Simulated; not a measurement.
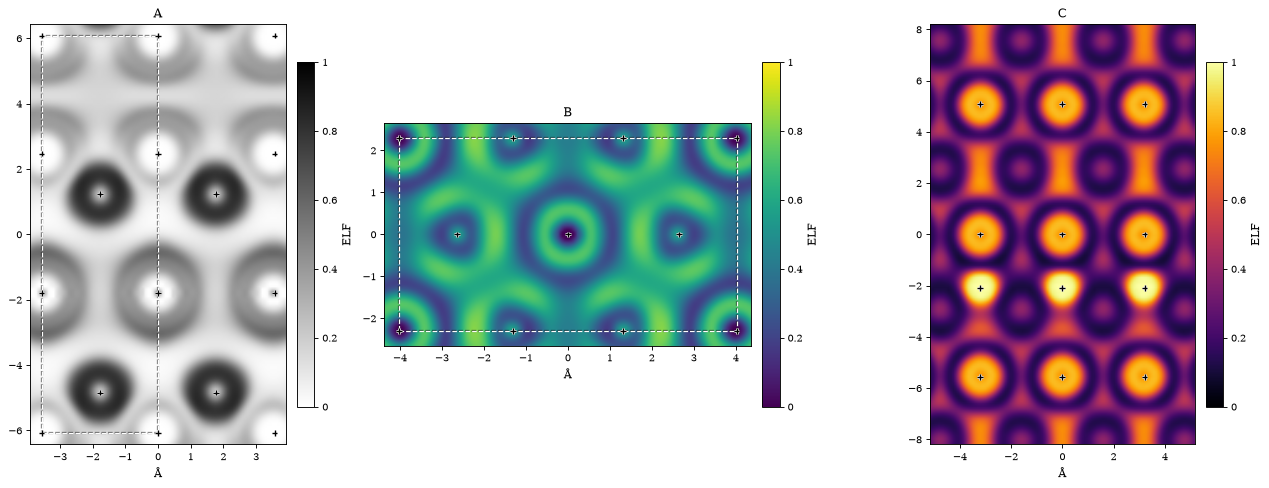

The electron localisation function of 3 systems, each on a plane through atoms (crosses mark nuclei in the plane).

Method: DFT PBE, scalar-relativistic, plane waves, PAW.

System 1: Sn2GeO2, the (100) plane of the conventional cell. Space group I4/mmm; a cell that goes back to a database of computed crystals (as listed there, or changed since), not necessarily the ambient phase; a generated structure, not necessarily the stable one; changed on purpose from its base cell (volume × 0.88, shape and atoms relaxed); computed pressure about 11 GPa in this cell.

```cif
data_structure
_symmetry_space_group_name_H-M 'P 1'
_symmetry_Int_Tables_number 1
_cell_length_a 3.5651
_cell_length_b 3.5651
_cell_length_c 12.1599
_cell_angle_alpha 90.000
_cell_angle_beta 90.000
_cell_angle_gamma 90.000
_cell_volume 154.55
loop_
_atom_site_label
_atom_site_type_symbol
_atom_site_fract_x
_atom_site_fract_y
_atom_site_fract_z
_atom_site_occupancy
Sn1 Sn 0.50000 0.50000 0.14833 1
Sn2 Sn 0.00000 0.00000 0.64833 1
Sn3 Sn 0.00000 0.00000 0.35167 1
Sn4 Sn 0.50000 0.50000 0.85167 1
Ge1 Ge 0.00000 0.00000 0.00000 1
Ge2 Ge 0.50000 0.50000 0.50000 1
O1 O 0.50000 0.00000 0.25000 1
O2 O 0.00000 0.50000 0.75000 1
O3 O 0.00000 0.50000 0.25000 1
O4 O 0.50000 0.00000 0.75000 1
```

System 2: TaSi4W, the (11̄0) plane of the conventional cell. Space group P4/mmm; a generated structure, not necessarily the stable one; computed without spin polarisation.

System 3: Hf3H, the (100) plane of the conventional cell. Space group P-3m1; a generated structure, not necessarily the stable one.

```
CELL_PARAMETERS angstrom
3.21215 0.00000 0.00000
-1.60608 2.78181 0.00000
0.00000 0.00000 15.70070
ATOMIC_POSITIONS crystal
Hf 0.33333 0.66667 0.09573
Hf 0.66667 0.33333 0.90427
Hf 0.33333 0.66667 0.41956
Hf 0.66667 0.33333 0.58044
Hf 0.66667 0.33333 0.25805
Hf 0.33333 0.66667 0.74195
H 0.33333 0.66667 0.96230
H 0.66667 0.33333 0.03770
```

Q: Which map belongs to which system?

A: Panel A is system 1, Sn2GeO2: the plane holds Sn, Ge and O. Sn–O (2.17 Å): the ELF peaks at about 0.85 in the valence shell of O, 0.6 Å from its nucleus, and is about 0.20 at the midpoint (no localised pair shows between them). Panel B is system 2, TaSi4W: the plane holds Ta, Si and W. Si–W (2.65 Å): the ELF peaks at about 0.80 in the valence shell of Si, 0.9 Å from its nucleus, and is about 0.45 at the midpoint. Panel C is system 3, Hf3H: the plane holds Hf and H. Hf–H (2.09 Å): the ELF climbs to about 1 towards the hydrogen.

Wall times: PBE fixed-volume relaxation (5 atoms), 1.7 min; PBE cell relaxation (2 runs, 6 to 8 atoms), 46 s to 3.2 min each. They ran on one thread of Intel Xeon at 2.7 GHz. Launch command: `dft run input.yaml --threads 1 --pin off --max-ram 2560MiB --backend cpu --events-out ev --progress --plain --runs-dir out`. Each time covers all that its run computed. The hosts were shared with other jobs. The program was a development build.
